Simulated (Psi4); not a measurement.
**C2HF2Ge: single-point calculation**

System: C2HF2Ge, multiplicity 2, SMILES C#[C][Ge]([F])[F].
Method: TPSS/aug-cc-pVTZ, UKS (Psi4 1.11).

The geometry comes from this level: PBE0-D4/def2-TZVP.

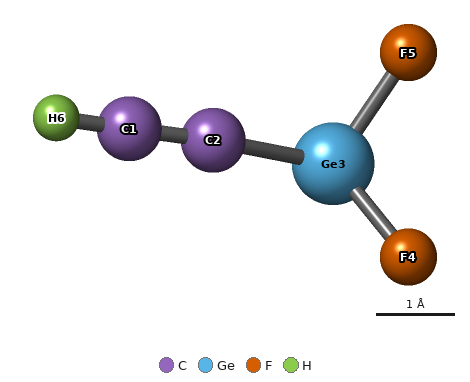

Figure 1. The input geometry (ball-and-stick view, seen at a tilt; atoms are numbered from 1 in the order of the input). Sticks mark near contacts.

## The input (input.inp)
```
memory 1600 MB

molecule mol {
  0 2
  C     -0.190100     0.518400     1.692900
  C     -0.131400     0.204200     0.530300
  Ge    -0.289600    -0.139700    -1.323100
  F     -0.276600    -1.850600    -1.565100
  F      1.142900     0.424100    -2.108200
  H     -0.213200     0.779700     2.727000
  units angstrom
  symmetry c1
}

set {
  basis                aug-cc-pVTZ
  reference            uks
  puream               true
  scf_type             df
  dft_radial_points    99
  dft_spherical_points 590
  maxiter              100
  df_basis_scf         def2-universal-jkfit
}

e_tot = energy("tpss")
```

Command:
```bash
psi4 input.inp input.out -n 1
```

## The program's output
```
Psi4 1.11 release

   => Loading Basis Set <=

    Name: AUG-CC-PVTZ
    Role: ORBITAL
    Keyword: BASIS

         ---------------------------------------------------------
                                   SCF
                              UKS Reference
                        1 Threads,   1525 MiB Core
         ---------------------------------------------------------

  ==> Geometry <==

    Molecular point group: c1
    Full point group: C1

    Geometry (in Angstrom), charge = 0, multiplicity = 2:

       Center              X                  Y                   Z               Mass
    ------------   -----------------  -----------------  -----------------  -----------------
         C           -0.124209392709     0.722678577189     2.701951592681    12.000000000000
         C           -0.065509392709     0.408478577189     1.539351592681    12.000000000000
         GE          -0.223709392709     0.064578577189    -0.314048407319    73.921177761000
         F           -0.210709392709    -1.646321422811    -0.556048407319    18.998403162730
         F            1.208790607291     0.628378577189    -1.099148407319    18.998403162730
         H           -0.147309392709     0.983978577189     3.736051592681     1.007825032230

  Running in c1 symmetry.

  Rotational constants: A =      0.19486  B =      0.08590  C =      0.06692 [cm^-1]
  Rotational constants: A =   5841.62334  B =   2575.28788  C =   2006.14009 [MHz]
  Nuclear repulsion =  338.439495053189944

  Charge       = 0
  Multiplicity = 2
  Electrons    = 63
  Nalpha       = 32
  Nbeta        = 31

  ==> Algorithm <==

  SCF Algorithm Type is DF.
  DIIS enabled.
  MOM disabled.
  Fractional occupation disabled.
  Guess Type is SAD.
  Energy threshold   = 1.00e-06
  Density threshold  = 1.00e-06
  Integral threshold = 1.00e-12

  ==> Primary Basis <==

  Basis Set: AUG-CC-PVTZ
    Blend: AUG-CC-PVTZ
    Number of shells: 84
    Number of basis functions: 266
    Number of Cartesian functions: 314
    Spherical Harmonics?: true
    Max angular momentum: 3

  ==> DFT Potential <==

   => LibXC <=

    Version 7.1.2

   => Composite Functional: TPSS <=

    TPSS Meta-GGA XC Functional

    Deriv               =              1
    GGA                 =           TRUE
    Meta                =           TRUE

    Exchange Hybrid     =          FALSE
    MP2 Hybrid          =          FALSE

   => Exchange Functionals <=

    1.0000   XC_MGGA_X_TPSS

   => Correlation Functionals <=

    1.0000   XC_MGGA_C_TPSS

   => LibXC Density Thresholds  <==

    XC_MGGA_C_TPSS:  1.00E-15
    XC_MGGA_X_TPSS:  1.00E-15

   => Molecular Quadrature <=

    Radial Scheme          =       TREUTLER
    Pruning Scheme         =           NONE
    Nuclear Scheme         =       TREUTLER

    Blocking Scheme        =         OCTREE
    BS radius alpha        =              1
    Pruning alpha          =              1
    Radial Points          =             99
    Spherical Points       =            590
    Total Points           =         339562
    Total Blocks           =           2536
    Max Points             =            256
    Max Functions          =            257
    Weights Tolerance      =       1.00E-15

   => Loading Basis Set <=

    Name: DEF2-UNIVERSAL-JKFIT
    Role: JKFIT
    Keyword: DF_BASIS_SCF

  ==> Integral Setup <==

  DFHelper Memory: AOs need 0.320 GiB; user supplied 0.320 GiB.
  SCF_SUBTYPE=INCORE selected. In-core MEM_DF algorithm will be used.
  Using in-core AOs.

  ==> MemDFJK: Density-Fitted J/K Matrices <==

    J tasked:                   Yes
    K tasked:                    No
    wK tasked:                   No
    Memory [MiB]:               327
    Algorithm:                 Core
    Schwarz Cutoff:           1E-12
    Mask sparsity (%):       3.3467
    Fitting Condition:        1E-10

   => Auxiliary Basis Set <=

  Basis Set: DEF2-UNIVERSAL-JKFIT
    Blend: DEF2-UNIVERSAL-JKFIT
    Number of shells: 166
    Number of basis functions: 588
    Number of Cartesian functions: 755
    Spherical Harmonics?: true
    Max angular momentum: 5

  Cached 14.3% of DFT collocation blocks in 0.726 [GiB].

  Minimum eigenvalue in the overlap matrix is 5.9782518546E-06.
  Reciprocal condition number of the overlap matrix is 6.9752905124E-07.
    Using symmetric orthogonalization.

  ==> Pre-Iterations <==

  SCF Guess: Superposition of Atomic Densities via on-the-fly atomic UHF (no occupation information).

   -------------------------
    Irrep   Nso     Nmo
   -------------------------
     A        266     266
   -------------------------
    Total     266     266
   -------------------------

  ==> Iterations <==

                           Total Energy        Delta E     RMS |[F,P]|

   @DF-UKS iter SAD: -2350.03595007212425   -2.35004e+03   0.00000e+00
   @DF-UKS iter   1: -2352.30693444765757   -2.27098e+00   8.83978e-03 DIIS/ADIIS
   @DF-UKS iter   2: -2350.09150471235671    2.21543e+00   1.66358e-02 DIIS/ADIIS
   @DF-UKS iter   3: -2353.59563568826206   -3.50413e+00   1.15095e-03 DIIS/ADIIS
   @DF-UKS iter   4: -2353.54754293424367    4.80928e-02   1.65980e-03 DIIS/ADIIS
   @DF-UKS iter   5: -2353.61517443476578   -6.76315e-02   4.11484e-04 DIIS/ADIIS
   @DF-UKS iter   6: -2353.62149474198213   -6.32031e-03   1.23415e-04 DIIS/ADIIS
   @DF-UKS iter   7: -2353.62192184033756   -4.27098e-04   2.26728e-05 DIIS
   @DF-UKS iter   8: -2353.62193741360488   -1.55733e-05   9.07129e-06 DIIS
   @DF-UKS iter   9: -2353.62194020844436   -2.79484e-06   3.11401e-06 DIIS
   @DF-UKS iter  10: -2353.62194066914299   -4.60699e-07   7.21180e-07 DIIS
  Energy and wave function converged.

  ==> Post-Iterations <==

   Electrons on quadrature grid:
      Nalpha   =   32.0000013368 ; deviation = 1.337e-06
      Nbeta    =   31.0000014579 ; deviation = 1.458e-06
      Ntotal   =   63.0000027948 ; deviation = 2.795e-06

   @Spin Contamination Metric:   1.985128077E-03
   @S^2 Expected:                7.500000000E-01
   @S^2 Observed:                7.519851281E-01
   @S   Expected:                5.000000000E-01
   @S   Observed:                5.000000000E-01

    Orbital Energies [Eh]
    ---------------------

    Alpha Occupied:

       1A   -397.794299     2A    -49.365488     3A    -43.903744
       4A    -43.902829     5A    -43.902469     6A    -24.409936
       7A    -24.409919     8A    -10.029623     9A    -10.017877
      10A     -6.101857    11A     -4.290063    12A     -4.288757
      13A     -4.286924    14A     -1.189097    15A     -1.178625
      16A     -1.165751    17A     -1.164310    18A     -1.163875
      19A     -1.098023    20A     -1.073073    21A     -0.727904
      22A     -0.566635    23A     -0.513337    24A     -0.432477
      25A     -0.429044    26A     -0.394304    27A     -0.368978
      28A     -0.366922    29A     -0.359303    30A     -0.300005
      31A     -0.294389    32A     -0.239610

    Alpha Virtual:

      33A     -0.069475    34A     -0.061575    35A     -0.011133
      36A      0.004364    37A      0.005519    38A      0.012596
      39A      0.017022    40A      0.051401    41A      0.053406
      42A      0.055612    43A      0.060051    44A      0.063379
      45A      0.073848    46A      0.085249    47A      0.091396
      48A      0.094632    49A      0.103436    50A      0.105162
      51A      0.113618    52A      0.143107    53A      0.151571
      54A      0.162359    55A      0.165329    56A      0.178325
      57A      0.184408    58A      0.199690    59A      0.208171
      60A      0.214541    61A      0.217729    62A      0.229543
      63A      0.234228    64A      0.249910    65A      0.257154
      66A      0.264682    67A      0.271963    68A      0.296667
      69A      0.304068    70A      0.305517    71A      0.307790
      72A      0.313762    73A      0.341707    74A      0.349666
      75A      0.359414    76A      0.365464    77A      0.389551
      78A      0.395779    79A      0.409032    80A      0.418063
      81A      0.424995    82A      0.436591    83A      0.439977
      84A      0.464122    85A      0.487325    86A      0.504774
      87A      0.517119    88A      0.521067    89A      0.531037
      90A      0.569049    91A      0.597753    92A      0.612247
      93A      0.613212    94A      0.669443    95A      0.685421
      96A      0.714560    97A      0.721016    98A      0.733318
      99A      0.757417   100A      0.765384   101A      0.778479
     102A      0.792280   103A      0.802743   104A      0.837699
     105A      0.855225   106A      0.859118   107A      0.864983
     108A      0.868582   109A      0.878997   110A      0.883314
     111A      0.887810   112A      0.896939   113A      0.901782
     114A      0.909638   115A      0.916351   116A      0.937667
     117A      0.944396   118A      0.968397   119A      0.977670
     120A      0.984337   121A      1.008105   122A      1.029754
     123A      1.056147   124A      1.068824   125A      1.072486
     126A      1.111650   127A      1.127470   128A      1.151663
     129A      1.182959   130A      1.200784   131A      1.201911
     132A      1.209668   133A      1.214885   134A      1.229810
     135A      1.231106   136A      1.275813   137A      1.290122
     138A      1.310597   139A      1.365201   140A      1.407838
     141A      1.414912   142A      1.427951   143A      1.465315
     144A      1.475773   145A      1.506481   146A      1.527714
     147A      1.544835   148A      1.553125   149A      1.577270
     150A      1.578269   151A      1.635085   152A      1.703246
     153A      1.719334   154A      1.729720   155A      1.753420
     156A      1.763035   157A      1.787551   158A      1.796314
     159A      1.847634   160A      1.879636   161A      1.927815
     162A      2.052396   163A      2.064465   164A      2.187454
     165A      2.286750   166A      2.411185   167A      2.411997
     168A      2.483130   169A      2.484535   170A      2.520711
     171A      2.571180   172A      2.602637   173A      2.620834
     174A      2.636565   175A      2.638658   176A      2.642345
     177A      2.648340   178A      2.658091   179A      2.678956
     180A      2.688805   181A      2.710003   182A      2.719646
     183A      2.766638   184A      2.857494   185A      2.864584
     186A      2.866669   187A      2.889591   188A      2.918684
     189A      2.924952   190A      3.050599   191A      3.050706
     192A      3.072834   193A      3.094555   194A      3.108695
     195A      3.138311   196A      3.146461   197A      3.166254
     198A      3.166375   199A      3.170018   200A      3.182947
     201A      3.219178   202A      3.269148   203A      3.299488
     204A      3.311308   205A      3.351257   206A      3.387867
     207A      3.392699   208A      3.412428   209A      3.417573
     210A      3.492341   211A      3.541416   212A      3.545558
     213A      3.572921   214A      3.627054   215A      3.690549
     216A      3.749632   217A      3.815387   218A      3.817691
     219A      3.865004   220A      4.211617   221A      4.222082
     222A      4.511007   223A      4.511834   224A      4.574747
     225A      4.723251   226A      4.796651   227A      4.804308
     228A      4.902033   229A      4.910250   230A      5.064464
     231A      5.088539   232A      5.210978   233A      5.223211
     234A      5.714684   235A      5.832172   236A      5.941270
     237A      5.955854   238A      6.420739   239A      8.317130
     240A      8.323767   241A      8.326486   242A      8.346766
     243A      8.359321   244A      8.387275   245A      8.409784
     246A      8.480336   247A      8.574957   248A      8.595522
     249A      8.620571   250A      8.631741   251A      8.637514
     252A      8.708148   253A      8.741877   254A      8.758906
     255A      8.759959   256A      8.776160   257A      8.818567
     258A      8.831151   259A      8.834642   260A      8.872200
     261A      8.873793   262A      8.905894   263A     12.095109
     264A     13.768990   265A     13.996123   266A     18.105253

    Beta Occupied:

       1A   -397.793197     2A    -49.365181     3A    -43.902791
       4A    -43.902340     5A    -43.901874     6A    -24.406943
       7A    -24.406926     8A    -10.028450     9A    -10.015541
      10A     -6.100355    11A     -4.287774    12A     -4.286953
      13A     -4.285724    14A     -1.186042    15A     -1.174886
      16A     -1.161168    17A     -1.160974    18A     -1.160878
      19A     -1.092048    20A     -1.067556    21A     -0.724346
      22A     -0.556490    23A     -0.507353    24A     -0.423361
      25A     -0.420422    26A     -0.384298    27A     -0.363046
      28A     -0.362899    29A     -0.357323    30A     -0.293567
      31A     -0.292181

    Beta Virtual:

      32A     -0.180732    33A     -0.060614    34A     -0.052139
      35A     -0.008878    36A      0.011835    37A      0.011842
      38A      0.017884    39A      0.024676    40A      0.056905
      41A      0.059262    42A      0.059815    43A      0.070267
      44A      0.070460    45A      0.085946    46A      0.090143
      47A      0.094604    48A      0.099381    49A      0.105508
      50A      0.110569    51A      0.116330    52A      0.152885
      53A      0.158930    54A      0.165253    55A      0.173791
      56A      0.183418    57A      0.187303    58A      0.205922
      59A      0.211797    60A      0.215969    61A      0.223709
      62A      0.235139    63A      0.238506    64A      0.251994
      65A      0.260040    66A      0.268656    67A      0.276345
      68A      0.302214    69A      0.307116    70A      0.310628
      71A      0.313492    72A      0.317741    73A      0.351506
      74A      0.357856    75A      0.364715    76A      0.370690
      77A      0.396356    78A      0.401398    79A      0.420633
      80A      0.427250    81A      0.434397    82A      0.441910
      83A      0.443586    84A      0.472755    85A      0.490485
      86A      0.514478    87A      0.522315    88A      0.529929
      89A      0.536355    90A      0.580186    91A      0.600166
      92A      0.618458    93A      0.623404    94A      0.680256
      95A      0.690890    96A      0.718279    97A      0.723679
      98A      0.741125    99A      0.759738   100A      0.768028
     101A      0.784021   102A      0.793406   103A      0.808925
     104A      0.841646   105A      0.857560   106A      0.862297
     107A      0.867146   108A      0.870511   109A      0.882337
     110A      0.886037   111A      0.889888   112A      0.900295
     113A      0.905519   114A      0.911662   115A      0.921199
     116A      0.939309   117A      0.947454   118A      0.972817
     119A      0.980322   120A      0.991900   121A      1.013295
     122A      1.037879   123A      1.061552   124A      1.073451
     125A      1.077012   126A      1.115641   127A      1.133094
     128A      1.156716   129A      1.197411   130A      1.208708
     131A      1.211701   132A      1.214009   133A      1.236428
     134A      1.236970   135A      1.249856   136A      1.286524
     137A      1.297523   138A      1.329846   139A      1.375174
     140A      1.415874   141A      1.425304   142A      1.447427
     143A      1.472800   144A      1.483660   145A      1.515699
     146A      1.534980   147A      1.553818   148A      1.561973
     149A      1.583875   150A      1.588489   151A      1.641206
     152A      1.711206   153A      1.727142   154A      1.732588
     155A      1.758418   156A      1.770490   157A      1.790413
     158A      1.802145   159A      1.853733   160A      1.885506
     161A      1.932876   162A      2.060052   163A      2.069545
     164A      2.193545   165A      2.291321   166A      2.413296
     167A      2.416140   168A      2.487482   169A      2.490136
     170A      2.525133   171A      2.575254   172A      2.606399
     173A      2.623862   174A      2.638557   175A      2.641803
     176A      2.643824   177A      2.652256   178A      2.661721
     179A      2.685759   180A      2.693556   181A      2.713504
     182A      2.722772   183A      2.773057   184A      2.861997
     185A      2.868946   186A      2.870781   187A      2.894689
     188A      2.924541   189A      2.929283   190A      3.054737
     191A      3.054952   192A      3.078558   193A      3.099744
     194A      3.112697   195A      3.144026   196A      3.150977
     197A      3.171453   198A      3.171823   199A      3.174936
     200A      3.187756   201A      3.225347   202A      3.275452
     203A      3.305425   204A      3.315686   205A      3.355717
     206A      3.392909   207A      3.397860   208A      3.417609
     209A      3.422315   210A      3.496997   211A      3.545128
     212A      3.550209   213A      3.577857   214A      3.632219
     215A      3.697348   216A      3.755832   217A      3.818582
     218A      3.821087   219A      3.871162   220A      4.214994
     221A      4.225626   222A      4.514996   223A      4.515284
     224A      4.578449   225A      4.726459   226A      4.799937
     227A      4.808640   228A      4.906539   229A      4.917098
     230A      5.072376   231A      5.094765   232A      5.216075
     233A      5.228953   234A      5.721928   235A      5.839320
     236A      5.947260   237A      5.962336   238A      6.428842
     239A      8.323795   240A      8.328621   241A      8.332280
     242A      8.351548   243A      8.364835   244A      8.393308
     245A      8.415725   246A      8.486924   247A      8.583139
     248A      8.604326   249A      8.626938   250A      8.638513
     251A      8.645031   252A      8.713761   253A      8.748966
     254A      8.767447   255A      8.767941   256A      8.786199
     257A      8.822105   258A      8.841329   259A      8.844436
     260A      8.879243   261A      8.879261   262A      8.914532
     263A     12.099241   264A     13.775079   265A     14.001975
     266A     18.107874

    Final Occupation by Irrep:
              A
    DOCC [    31 ]
    SOCC [     1 ]
    NA   [    32 ]
    NB   [    31 ]

  @DF-UKS Final Energy: -2353.62194066914299

   => Energetics <=

    Nuclear Repulsion Energy =            338.4394950531899440
    One-Electron Energy =               -3949.5093051530502635
    Two-Electron Energy =                1368.6177144566927382
    DFT Exchange-Correlation Energy =    -111.1698450259754765
    Empirical Dispersion Energy =           0.0000000000000000
    VV10 Nonlocal Energy =                  0.0000000000000000
    Total Energy =                      -2353.6219406691429867

  UHF NO Occupations:
  HONO-2 :   30  A 1.9998678
  HONO-1 :   31  A 1.9994472
  HONO-0 :   32  A 1.0000000
  LUNO+0 :   33  A 0.0005528
  LUNO+1 :   34  A 0.0001322
  LUNO+2 :   35  A 0.0001206
  LUNO+3 :   36  A 0.0000582

Computation Completed

Properties will be evaluated at   0.000000,   0.000000,   0.000000 [a0]

Properties computed using the SCF density matrix

 Multipole Moments:

 ------------------------------------------------------------------------------------
     Multipole            Electronic (a.u.)      Nuclear  (a.u.)        Total (a.u.)
 ------------------------------------------------------------------------------------

 L = 1.  Multiply by 2.5417464519 to convert [e a0] to [Debye]
 Dipole X            :         -1.6084001            1.0174442           -0.5909560
 Dipole Y            :         -0.7144707            1.2773611            0.5628903
 Dipole Z            :         -7.1934932            8.0078096            0.8143164
 Magnitude           :                                                    1.1529031

 ------------------------------------------------------------------------------------

	total time  =        376 seconds =       6.27 minutes

    Psi4 run time: 0:06:16.22
```

## Summary

| quantity | value |
| --- | --- |
| outcome | converged |
| total energy | −2353.621941 hartree |
| basis functions | 266 |
| ⟨S²⟩ | 0.752 |
| dipole moment | 2.93 D |
| hardware | 1 thread of Intel Xeon @ 2.90GHz (Ice Lake), 16 GiB of memory available, shared host |
| wall time | 6.3 min |
| peak memory | 1.7 GiB |
